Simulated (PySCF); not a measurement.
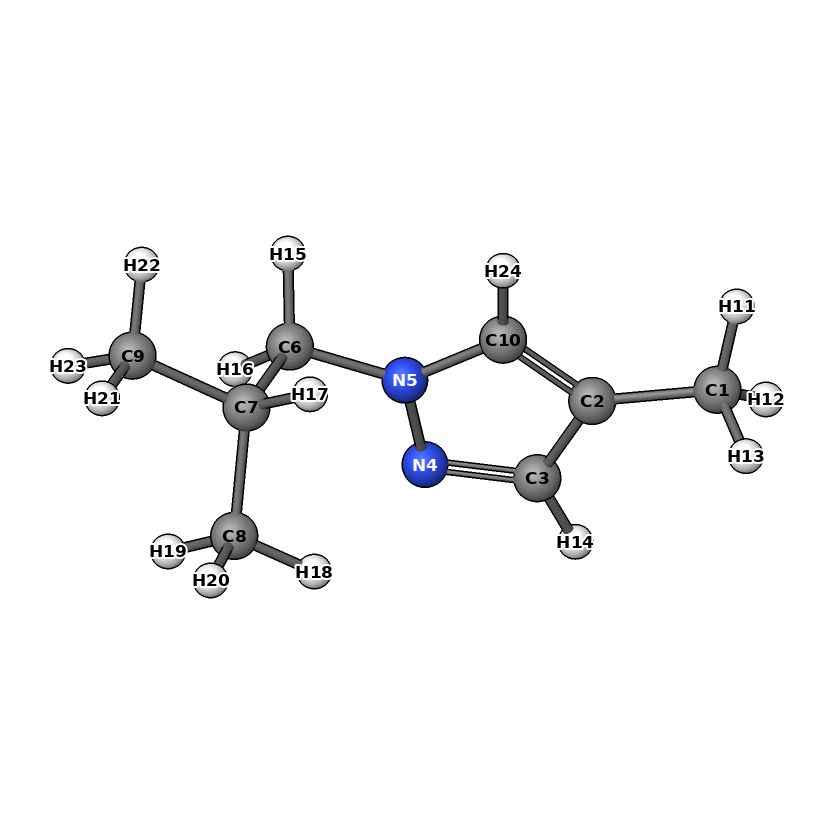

The questions are on isotropic NMR shieldings of the N atoms. The computed structure is the end point of a GFN2-xTB optimisation. No frequency run is at hand to confirm it as a minimum. Properties computed with GIAO PBE0/pcSseg-1 NMR shielding, non-relativistic, gas phase (PySCF 2.14.0).

List the isotropic NMR shieldings of the N atoms.

| atom | σ (ppm) |
| --- | --- |
| N4 | −84.0 |
| N5 | 29.8 |

The PBE0/pcSseg-1 NMR shielding run behind this (24 atoms in its input) took 2.6 min of wall time on one thread (processor not recorded).
